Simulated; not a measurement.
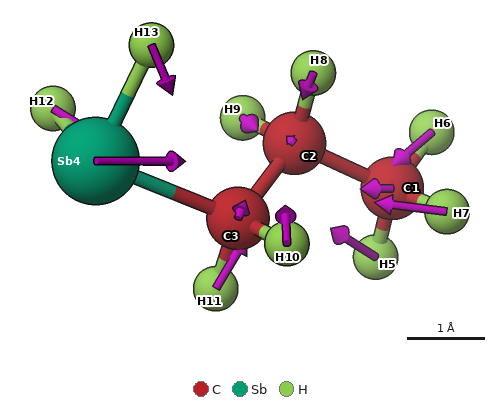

This is a relaxation of C3H9Sb. The starting structure is drawn; purple arrows show the displacements, magnified 30 times. The two geometries are superimposed by the best rigid fit.

A ball-and-stick model, seen at a tilt.

The start comes from PBE-D4/def2-SVP.

Computed with RKS PBE0-D4/def2-TZVP. Set-up: force threshold 0.005 eV/Å; at most 150 steps.

What happened in the run?

Answer. After 5 geometry steps the energy has fallen by 0.059 eV. The largest force component goes from 0.58 to 0.0033 eV/Å. The atom that moves furthest after the best rigid fit is Sb4 (0.049 Å). Largest moves by element: Sb 0.049 Å, H 0.033 Å, C 0.017 Å. Among the contacts that change: C3–Sb4 2.211 → 2.167 Å, Sb4–H12 1.738 → 1.712 Å, C1–H5 1.110 → 1.094 Å, C1–C2 1.533 → 1.522 Å.

Time and hardware: the PBE0-D4/def2-TZVP relaxation behind this (13 atoms in its input) took 28 s of wall time on 4 threads of Intel Xeon Platinum 8259CL. The host was shared, and the program was a development build.
